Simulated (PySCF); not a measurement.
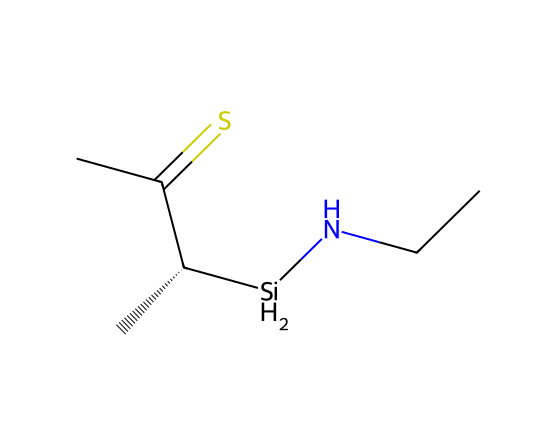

The geometry was computed by an optimisation with GFN2-xTB. No frequency run is at hand to confirm it as a minimum. Method: PBE0/pcSseg-1, gas phase (PySCF 2.14.0).

What is the LUMO energy (Kohn–Sham orbital)?

Answer. −1.74 eV.

Give the HOMO energy (Kohn–Sham orbital) at this level.

Answer. −6.12 eV.

Give the dipole moment at this level.

Answer. 2.97 D.

The geometry is semi-empirical. Around Si such bond lengths and angles can be off by a tenth of an ångström or more and by several degrees, and values that hang on the shape move with them.

Run time: the PBE0/pcSseg-1 NMR shielding run behind this (24 atoms in its input) needed 58 s of wall time on one thread of Intel Xeon 6975P-C, with a peak memory of 1.1 GiB. The host was shared with other jobs.
